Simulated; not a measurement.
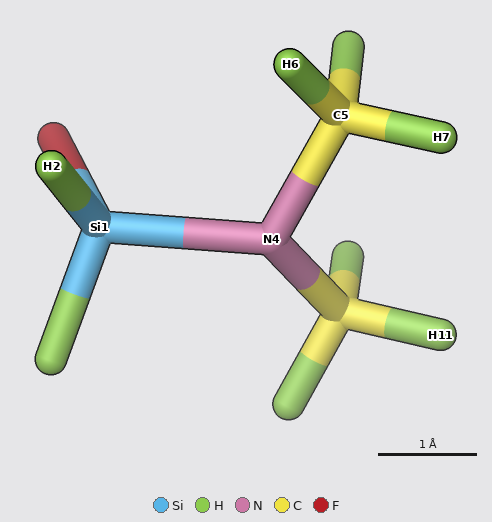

The structure as given in the input (stick view, seen at a tilt; atoms are numbered from 1 in the order of the input).

C₂H₈FNSi: molecular dynamics (part 1 of 3)

- system: C₂H₈FNSi
- method: RKS PBE-D4/STO-3G

It belongs to a series of runs on one base structure; here: dynamics from the start. Figures and captions count atoms from 1; the log counts them from 0 in places.

Input file
```yaml
crystal:
  periodic: [false, false, false]
  atoms:
    - { symbol: Si, position_ang: [-0.028043, 0.027135, 0.021768] }
    - { symbol: H, position_ang: [-0.838318, -0.735214, 0.971803] }
    - { symbol: H, position_ang: [1.304508, 0.315755, 0.552041] }
    - { symbol: "N", position_ang: [-0.837882, 1.598399, -0.180271] }
    - { symbol: C, position_ang: [-2.278903, 1.539868, -0.592813] }
    - { symbol: H, position_ang: [-2.814619, 0.80824, 0.047061] }
    - { symbol: H, position_ang: [-2.749133, 2.537409, -0.44865] }
    - { symbol: H, position_ang: [-2.440983, 1.249666, -1.661714] }
    - { symbol: C, position_ang: [-0.102903, 2.608185, -1.01091] }
    - { symbol: H, position_ang: [-0.110444, 2.394506, -2.10963] }
    - { symbol: H, position_ang: [-0.559984, 3.61207, -0.868674] }
    - { symbol: H, position_ang: [0.954503, 2.658172, -0.677603] }
    - { symbol: F, position_ang: [0.119802, -0.836391, -1.382507] }
basis:
  gaussian: { orbitals: STO-3G }
hamiltonian:
  xc: pbe
  dispersion: d4
md:
  timestep: 0.5
  n_steps: 150
  ensemble: nvt_nose_hoover
  temperature: 1000.0
  initial_velocities: maxwell_boltzmann
  seed: 16813
  nose_hoover: { tau: 300.0, chain_length: 5 }
  temperature_schedule:
    - { n_steps: 37, end_temperature: 1000.0 }
    - { n_steps: 113, end_temperature: 250.0 }
```

Machine: 1 thread of Arm Neoverse N1, 24 GiB of memory available, shared host.

Run as:
```bash
dft run input.yaml --threads 1 --pin off --max-ram 2048MiB --backend cpu --events-out ev --progress --plain --runs-dir out
```

Log
```
Engine: dft, aarch64-unknown-linux-gnu
Functional definition: PBE
  parameter kappa = 0.804
  parameter beta = 0.06672455060314922
  exchange = pbe_x(kappa = kappa, mu = beta*pi^2/3)
  correlation = pbe_c(beta = beta)
534 factors; integrals over basis functions are off by at most 1.3e-5 eV
mean field evaluation 1: about -14099.3965 eV, gradient 2.5e1 eV
mean field evaluation 2: about -14098.1336 eV, gradient 3.3e1 eV
mean field evaluation 4: about -14101.5041 eV, gradient 7.1e-1 eV
mean field evaluation 8: about -14101.3751 eV, gradient 5.4e-3 eV
mean field -14101.37509856 eV, -518.2159766168 hartree, gradient 2.9e-5 eV, S^2 0.000000; 0 other end points of the search recorded, 0 dependent functions left out
the calculation of the forces begins
reference -14101.37512198 eV, -518.2159774773 hartree; 25, 25 occupied and 12, 12 virtual orbitals, 534 factors
md step     0: t =     0.00 fs  T =  1000.0 K (target 1000.0 K)  F+E_penalty+E_count = -14101.63326591 eV  E_kin = 1.421860 eV  conserved = -14100.21140592 eV  (21 SCF iters)
these checks for a lower state are left out or cut short: starts, cluster_reference, orbital_swaps, neighbouring_geometries, increment
534 factors; integrals over basis functions are off by at most 1.3e-5 eV
mean field evaluation 16: about -14101.3359 eV, gradient 1.8e-1 eV
mean field -14101.33608719 eV, -518.2145429755 hartree, gradient 2.5e-5 eV, S^2 0.000000; 0 other end points of the search recorded, 0 dependent functions left out
the calculation of the forces begins
reference -14101.33611060 eV, -518.2145438357 hartree; 25, 25 occupied and 12, 12 virtual orbitals, 534 factors
md step     1: t =     0.50 fs  T =   973.4 K (target 1000.0 K)  F+E_penalty+E_count = -14101.59444120 eV  E_kin = 1.384044 eV  conserved = -14100.21039759 eV  (26 SCF iters, 3 dispersion substeps)
[... from here on the SCF iterations and repeated set-up lines of each step are left out, up to the last step ...]
md step     2: t =     1.00 fs  T =   901.0 K (target 1000.0 K)  F+E_penalty+E_count = -14101.48983843 eV  E_kin = 1.281152 eV  conserved = -14100.20868635 eV  (26 SCF iters, 3 dispersion substeps)
md step     3: t =     1.50 fs  T =   800.5 K (target 1000.0 K)  F+E_penalty+E_count = -14101.34512451 eV  E_kin = 1.138257 eV  conserved = -14100.20686916 eV  (26 SCF iters, 3 dispersion substeps)
md step     4: t =     2.00 fs  T =   691.4 K (target 1000.0 K)  F+E_penalty+E_count = -14101.18842009 eV  E_kin = 0.983078 eV  conserved = -14100.20534487 eV  (26 SCF iters, 3 dispersion substeps)
md step     5: t =     2.50 fs  T =   590.4 K (target 1000.0 K)  F+E_penalty+E_count = -14101.04374478 eV  E_kin = 0.839426 eV  conserved = -14100.20432528 eV  (27 SCF iters, 3 dispersion substeps)
md step     6: t =     3.00 fs  T =   508.8 K (target 1000.0 K)  F+E_penalty+E_count = -14100.92737619 eV  E_kin = 0.723512 eV  conserved = -14100.20387532 eV  (27 SCF iters, 3 dispersion substeps)
md step     7: t =     3.50 fs  T =   452.0 K (target 1000.0 K)  F+E_penalty+E_count = -14100.84660609 eV  E_kin = 0.642661 eV  conserved = -14100.20396218 eV  (27 SCF iters, 3 dispersion substeps)
md step     8: t =     4.00 fs  T =   418.9 K (target 1000.0 K)  F+E_penalty+E_count = -14100.80014628 eV  E_kin = 0.595658 eV  conserved = -14100.20451185 eV  (27 SCF iters, 3 dispersion substeps)
md step     9: t =     4.50 fs  T =   403.7 K (target 1000.0 K)  F+E_penalty+E_count = -14100.77936179 eV  E_kin = 0.573957 eV  conserved = -14100.20543740 eV  (27 SCF iters, 3 dispersion substeps)
md step    10: t =     5.00 fs  T =   396.2 K (target 1000.0 K)  F+E_penalty+E_count = -14100.76995065 eV  E_kin = 0.563396 eV  conserved = -14100.20659800 eV  (27 SCF iters, 3 dispersion substeps)
md step    11: t =     5.50 fs  T =   384.7 K (target 1000.0 K)  F+E_penalty+E_count = -14100.75467341 eV  E_kin = 0.547041 eV  conserved = -14100.20768700 eV  (27 SCF iters, 3 dispersion substeps)
md step    12: t =     6.00 fs  T =   359.1 K (target 1000.0 K)  F+E_penalty+E_count = -14100.71865442 eV  E_kin = 0.510589 eV  conserved = -14100.20813378 eV  (27 SCF iters, 3 dispersion substeps)
md step    13: t =     6.50 fs  T =   317.2 K (target 1000.0 K)  F+E_penalty+E_count = -14100.65825683 eV  E_kin = 0.451083 eV  conserved = -14100.20725515 eV  (27 SCF iters, 3 dispersion substeps)
md step    14: t =     7.00 fs  T =   271.3 K (target 1000.0 K)  F+E_penalty+E_count = -14100.59055459 eV  E_kin = 0.385737 eV  conserved = -14100.20491244 eV  (27 SCF iters, 3 dispersion substeps)
md step    15: t =     7.50 fs  T =   247.1 K (target 1000.0 K)  F+E_penalty+E_count = -14100.55355859 eV  E_kin = 0.351355 eV  conserved = -14100.20231174 eV  (23 SCF iters, 3 dispersion substeps)
md step    16: t =     8.00 fs  T =   271.1 K (target 1000.0 K)  F+E_penalty+E_count = -14100.58695129 eV  E_kin = 0.385490 eV  conserved = -14100.20158419 eV  (27 SCF iters, 3 dispersion substeps)
md step    17: t =     8.50 fs  T =   350.0 K (target 1000.0 K)  F+E_penalty+E_count = -14100.70121080 eV  E_kin = 0.497675 eV  conserved = -14100.20367915 eV  (27 SCF iters, 3 dispersion substeps)
md step    18: t =     9.00 fs  T =   462.4 K (target 1000.0 K)  F+E_penalty+E_count = -14100.86448991 eV  E_kin = 0.657493 eV  conserved = -14100.20716821 eV  (27 SCF iters, 3 dispersion substeps)
md step    19: t =     9.50 fs  T =   572.0 K (target 1000.0 K)  F+E_penalty+E_count = -14101.02297056 eV  E_kin = 0.813337 eV  conserved = -14100.20984234 eV  (27 SCF iters, 3 dispersion substeps)
md step    20: t =    10.00 fs  T =   649.1 K (target 1000.0 K)  F+E_penalty+E_count = -14101.13328700 eV  E_kin = 0.922865 eV  conserved = -14100.21067724 eV  (27 SCF iters, 3 dispersion substeps)
md step    21: t =    10.50 fs  T =   681.9 K (target 1000.0 K)  F+E_penalty+E_count = -14101.17923424 eV  E_kin = 0.969569 eV  conserved = -14100.20997259 eV  (27 SCF iters, 3 dispersion substeps)
md step    22: t =    11.00 fs  T =   675.7 K (target 1000.0 K)  F+E_penalty+E_count = -14101.16887086 eV  E_kin = 0.960725 eV  conserved = -14100.20850808 eV  (27 SCF iters, 3 dispersion substeps)
md step    23: t =    11.50 fs  T =   644.7 K (target 1000.0 K)  F+E_penalty+E_count = -14101.12327127 eV  E_kin = 0.916735 eV  conserved = -14100.20695387 eV  (27 SCF iters, 3 dispersion substeps)
md step    24: t =    12.00 fs  T =   605.4 K (target 1000.0 K)  F+E_penalty+E_count = -14101.06600521 eV  E_kin = 0.860755 eV  conserved = -14100.20572255 eV  (27 SCF iters, 3 dispersion substeps)
md step    25: t =    12.50 fs  T =   570.9 K (target 1000.0 K)  F+E_penalty+E_count = -14101.01627507 eV  E_kin = 0.811807 eV  conserved = -14100.20499345 eV  (27 SCF iters, 3 dispersion substeps)
md step    26: t =    13.00 fs  T =   549.6 K (target 1000.0 K)  F+E_penalty+E_count = -14100.98571294 eV  E_kin = 0.781525 eV  conserved = -14100.20476513 eV  (27 SCF iters, 3 dispersion substeps)
md step    27: t =    13.50 fs  T =   544.2 K (target 1000.0 K)  F+E_penalty+E_count = -14100.97808792 eV  E_kin = 0.773780 eV  conserved = -14100.20493802 eV  (27 SCF iters, 3 dispersion substeps)
md step    28: t =    14.00 fs  T =   552.8 K (target 1000.0 K)  F+E_penalty+E_count = -14100.99068136 eV  E_kin = 0.785957 eV  conserved = -14100.20540948 eV  (27 SCF iters, 3 dispersion substeps)
md step    29: t =    14.50 fs  T =   570.0 K (target 1000.0 K)  F+E_penalty+E_count = -14101.01589266 eV  E_kin = 0.810507 eV  conserved = -14100.20612964 eV  (27 SCF iters, 3 dispersion substeps)
md step    30: t =    15.00 fs  T =   588.0 K (target 1000.0 K)  F+E_penalty+E_count = -14101.04226355 eV  E_kin = 0.836001 eV  conserved = -14100.20706818 eV  (27 SCF iters, 3 dispersion substeps)
md step    31: t =    15.50 fs  T =   596.5 K (target 1000.0 K)  F+E_penalty+E_count = -14101.05541507 eV  E_kin = 0.848189 eV  conserved = -14100.20809763 eV  (27 SCF iters, 3 dispersion substeps)
md step    32: t =    16.00 fs  T =   585.6 K (target 1000.0 K)  F+E_penalty+E_count = -14101.04058448 eV  E_kin = 0.832672 eV  conserved = -14100.20885140 eV  (27 SCF iters, 3 dispersion substeps)
md step    33: t =    16.50 fs  T =   549.2 K (target 1000.0 K)  F+E_penalty+E_count = -14100.98862746 eV  E_kin = 0.780924 eV  conserved = -14100.20870837 eV  (24 SCF iters, 3 dispersion substeps)
md step    34: t =    17.00 fs  T =   491.7 K (target 1000.0 K)  F+E_penalty+E_count = -14100.90517822 eV  E_kin = 0.699092 eV  conserved = -14100.20715467 eV  (27 SCF iters, 3 dispersion substeps)
md step    35: t =    17.50 fs  T =   431.6 K (target 1000.0 K)  F+E_penalty+E_count = -14100.81710282 eV  E_kin = 0.613671 eV  conserved = -14100.20455721 eV  (27 SCF iters, 3 dispersion substeps)
md step    36: t =    18.00 fs  T =   396.6 K (target 1000.0 K)  F+E_penalty+E_count = -14100.76528383 eV  E_kin = 0.563891 eV  conserved = -14100.20257209 eV  (27 SCF iters, 3 dispersion substeps)
md step    37: t =    18.50 fs  T =   406.4 K (target 1000.0 K)  F+E_penalty+E_count = -14100.77962221 eV  E_kin = 0.577897 eV  conserved = -14100.20295795 eV  (27 SCF iters, 3 dispersion substeps)
md step    38: t =    19.00 fs  T =   457.0 K (target 996.7 K)  F+E_penalty+E_count = -14100.85405629 eV  E_kin = 0.649723 eV  conserved = -14100.20562655 eV  (26 SCF iters, 3 dispersion substeps)
md step    39: t =    19.50 fs  T =   520.9 K (target 990.0 K)  F+E_penalty+E_count = -14100.94801046 eV  E_kin = 0.740704 eV  conserved = -14100.20866940 eV  (27 SCF iters, 3 dispersion substeps)
md step    40: t =    20.00 fs  T =   566.2 K (target 983.4 K)  F+E_penalty+E_count = -14101.01386664 eV  E_kin = 0.804995 eV  conserved = -14100.21031451 eV  (27 SCF iters, 3 dispersion substeps)
md step    41: t =    20.50 fs  T =   573.3 K (target 976.8 K)  F+E_penalty+E_count = -14101.02373492 eV  E_kin = 0.815135 eV  conserved = -14100.21012789 eV  (27 SCF iters, 3 dispersion substeps)
md step    42: t =    21.00 fs  T =   541.8 K (target 970.1 K)  F+E_penalty+E_count = -14100.97746563 eV  E_kin = 0.770394 eV  conserved = -14100.20868568 eV  (27 SCF iters, 3 dispersion substeps)
md step    43: t =    21.50 fs  T =   485.2 K (target 963.5 K)  F+E_penalty+E_count = -14100.89502165 eV  E_kin = 0.689870 eV  conserved = -14100.20684579 eV  (27 SCF iters, 3 dispersion substeps)
md step    44: t =    22.00 fs  T =   422.1 K (target 956.9 K)  F+E_penalty+E_count = -14100.80362872 eV  E_kin = 0.600101 eV  conserved = -14100.20529446 eV  (27 SCF iters, 3 dispersion substeps)
md step    45: t =    22.50 fs  T =   368.8 K (target 950.2 K)  F+E_penalty+E_count = -14100.72697280 eV  E_kin = 0.524436 eV  conserved = -14100.20436925 eV  (27 SCF iters, 3 dispersion substeps)
md step    46: t =    23.00 fs  T =   335.7 K (target 943.6 K)  F+E_penalty+E_count = -14100.67955753 eV  E_kin = 0.477380 eV  conserved = -14100.20406938 eV  (27 SCF iters, 3 dispersion substeps)
md step    47: t =    23.50 fs  T =   326.3 K (target 936.9 K)  F+E_penalty+E_count = -14100.66625384 eV  E_kin = 0.463990 eV  conserved = -14100.20421403 eV  (27 SCF iters, 3 dispersion substeps)
md step    48: t =    24.00 fs  T =   339.1 K (target 930.3 K)  F+E_penalty+E_count = -14100.68476586 eV  E_kin = 0.482138 eV  conserved = -14100.20463830 eV  (27 SCF iters, 3 dispersion substeps)
md step    49: t =    24.50 fs  T =   369.2 K (target 923.7 K)  F+E_penalty+E_count = -14100.72813569 eV  E_kin = 0.524922 eV  conserved = -14100.20528965 eV  (27 SCF iters, 3 dispersion substeps)
md step    50: t =    25.00 fs  T =   409.2 K (target 917.0 K)  F+E_penalty+E_count = -14100.78580400 eV  E_kin = 0.581770 eV  conserved = -14100.20618344 eV  (27 SCF iters, 3 dispersion substeps)
md step    51: t =    25.50 fs  T =   449.3 K (target 910.4 K)  F+E_penalty+E_count = -14100.84382622 eV  E_kin = 0.638796 eV  conserved = -14100.20726334 eV  (24 SCF iters, 3 dispersion substeps)
md step    52: t =    26.00 fs  T =   478.5 K (target 903.8 K)  F+E_penalty+E_count = -14100.88627363 eV  E_kin = 0.680354 eV  conserved = -14100.20824472 eV  (27 SCF iters, 3 dispersion substeps)
md step    53: t =    26.50 fs  T =   488.0 K (target 897.1 K)  F+E_penalty+E_count = -14100.90002215 eV  E_kin = 0.693889 eV  conserved = -14100.20855671 eV  (27 SCF iters, 3 dispersion substeps)
md step    54: t =    27.00 fs  T =   477.0 K (target 890.5 K)  F+E_penalty+E_count = -14100.88333703 eV  E_kin = 0.678250 eV  conserved = -14100.20760946 eV  (27 SCF iters, 3 dispersion substeps)
md step    55: t =    27.50 fs  T =   457.8 K (target 883.8 K)  F+E_penalty+E_count = -14100.85375521 eV  E_kin = 0.650881 eV  conserved = -14100.20549428 eV  (27 SCF iters, 3 dispersion substeps)
md step    56: t =    28.00 fs  T =   453.1 K (target 877.2 K)  F+E_penalty+E_count = -14100.84511062 eV  E_kin = 0.644288 eV  conserved = -14100.20353978 eV  (27 SCF iters, 3 dispersion substeps)
md step    57: t =    28.50 fs  T =   482.7 K (target 870.6 K)  F+E_penalty+E_count = -14100.88707647 eV  E_kin = 0.686380 eV  conserved = -14100.20351552 eV  (27 SCF iters, 3 dispersion substeps)
md step    58: t =    29.00 fs  T =   546.5 K (target 863.9 K)  F+E_penalty+E_count = -14100.97980671 eV  E_kin = 0.777003 eV  conserved = -14100.20573615 eV  (27 SCF iters, 3 dispersion substeps)
md step    59: t =    29.50 fs  T =   621.8 K (target 857.3 K)  F+E_penalty+E_count = -14101.08969278 eV  E_kin = 0.884154 eV  conserved = -14100.20860224 eV  (27 SCF iters, 3 dispersion substeps)
md step    60: t =    30.00 fs  T =   678.8 K (target 850.7 K)  F+E_penalty+E_count = -14101.17228259 eV  E_kin = 0.965188 eV  conserved = -14100.21030501 eV  (27 SCF iters, 3 dispersion substeps)
md step    61: t =    30.50 fs  T =   697.9 K (target 844.0 K)  F+E_penalty+E_count = -14101.19925827 eV  E_kin = 0.992366 eV  conserved = -14100.21025877 eV  (27 SCF iters, 3 dispersion substeps)
md step    62: t =    31.00 fs  T =   677.3 K (target 837.4 K)  F+E_penalty+E_count = -14101.16853912 eV  E_kin = 0.963082 eV  conserved = -14100.20898127 eV  (27 SCF iters, 3 dispersion substeps)
md step    63: t =    31.50 fs  T =   628.7 K (target 830.8 K)  F+E_penalty+E_count = -14101.09760764 eV  E_kin = 0.893929 eV  conserved = -14100.20735272 eV  (27 SCF iters, 3 dispersion substeps)
md step    64: t =    32.00 fs  T =   568.4 K (target 824.1 K)  F+E_penalty+E_count = -14101.01043756 eV  E_kin = 0.808173 eV  conserved = -14100.20607765 eV  (27 SCF iters, 3 dispersion substeps)
md step    65: t =    32.50 fs  T =   509.9 K (target 817.5 K)  F+E_penalty+E_count = -14100.92649600 eV  E_kin = 0.724992 eV  conserved = -14100.20544404 eV  (27 SCF iters, 3 dispersion substeps)
md step    66: t =    33.00 fs  T =   460.4 K (target 810.8 K)  F+E_penalty+E_count = -14100.85587938 eV  E_kin = 0.654606 eV  conserved = -14100.20532922 eV  (27 SCF iters, 3 dispersion substeps)
md step    67: t =    33.50 fs  T =   421.6 K (target 804.2 K)  F+E_penalty+E_count = -14100.80068056 eV  E_kin = 0.599417 eV  conserved = -14100.20542502 eV  (27 SCF iters, 3 dispersion substeps)
```

Timing: the PBE-D4/STO-3G dynamics run behind this (13 atoms in its input) took 10 min of wall time on one thread of Arm Neoverse N1. The machine was shared, and the program was a development build.
